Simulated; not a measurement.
# STM images of Nb(211)

Constant-current images of Nb(211), simulated with PBE, 20 × 14 k-points in the plane, at a sample bias of −1 V and +1 V. Heights count from the topmost atom.

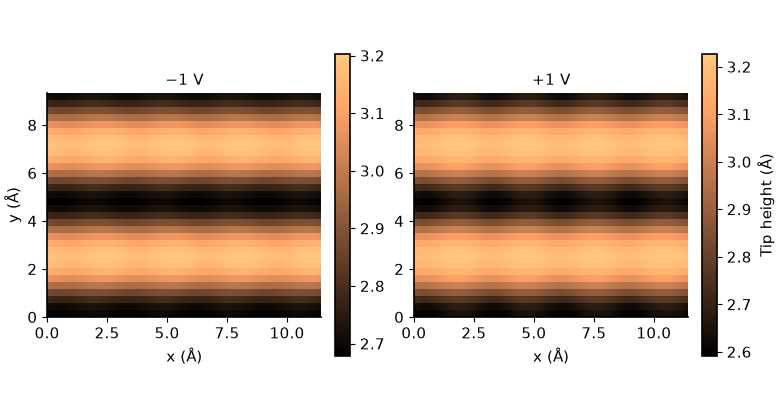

At −1 V, where electrons tunnel out of filled states of the sample, the tip stands highest along rows of Nb atoms, and its height varies by 0.52 Å. At +1 V, where electrons tunnel into empty states of the sample, the tip stands highest along rows of Nb atoms, and its height varies by 0.63 Å. Both polarities show the maximum at the same kind of site. The images rest on the density of states at the tip's centre (Tersoff–Hamann), without a real tip's shape or forces.

The run (SCF and DOS, PBE, Nb, 7 atoms, k-mesh 20×14×1, cutoff 420 eV) took 61 s on 4 threads of Arm Neoverse V2, shared host.
